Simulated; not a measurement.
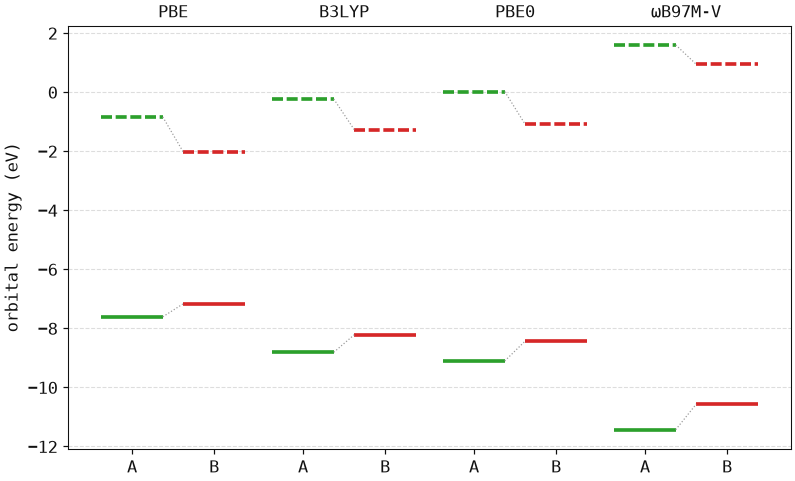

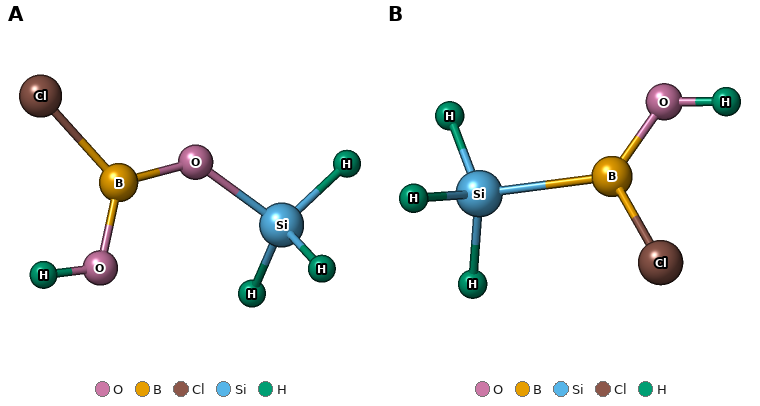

One change: A, BSiH₄O₂Cl (SMILES OB(Cl)O[SiH3]), becomes B, BSiH₄OCl (SMILES OB([SiH3])Cl). SiH₃O (bound through O) on B is replaced by SiH₃. HOMO (solid) and LUMO (dashed) computed in def2-TZVPP at PBE0-D4/def2-TZVP geometries, both minima by their frequencies, gas phase. Empty levels above zero depend strongly on the basis.

**What does the change do to HOMO and LUMO?**

PBE: the HOMO rises by 0.44 eV, the LUMO falls by 1.19 eV, and the separation goes from 6.77 to 5.14 eV. B3LYP: the HOMO rises by 0.59 eV, the LUMO falls by 1.04 eV, and the separation goes from 8.58 to 6.94 eV. PBE0: the HOMO rises by 0.68 eV, the LUMO falls by 1.11 eV, and the separation goes from 9.12 to 7.33 eV. ωB97M-V: the HOMO rises by 0.87 eV, the LUMO falls by 0.66 eV, and the separation goes from 13.03 to 11.51 eV.

**Do the functionals agree on the effect?**

They agree on the direction for both levels; the HOMO shift lies between 0.44 and 0.87 eV and the LUMO shift between −1.19 and −0.66 eV, while the separations themselves differ by up to 6.4 eV between functionals.

Caveats: one conformer of each flexible molecule.
